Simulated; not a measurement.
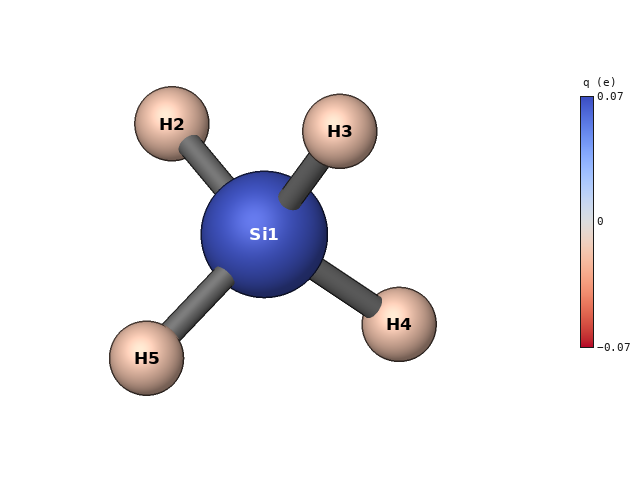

Atoms are coloured by their Mulliken charges. Computed geometry: PBE0-D4/def2-TZVP optimisation. No frequency run is at hand to confirm it as a minimum. Method: RKS PBE0-D4/def2-TZVP.

Give the Mulliken charges atom by atom.

| atom | value (e) |
| --- | --- |
| Si1 | 0.07 |
| H2 | −0.02 |
| H3 | −0.02 |
| H4 | −0.02 |
| H5 | −0.02 |

Mulliken values depend strongly on the basis set and can even reverse the polarity of a bond.

Time and hardware: the PBE0-D4/def2-TZVP relaxation behind this (5 atoms in its input) took 1.4 s of wall time on 4 threads of Arm Neoverse N1. The host was shared, so the time is rough. The program was a development build.
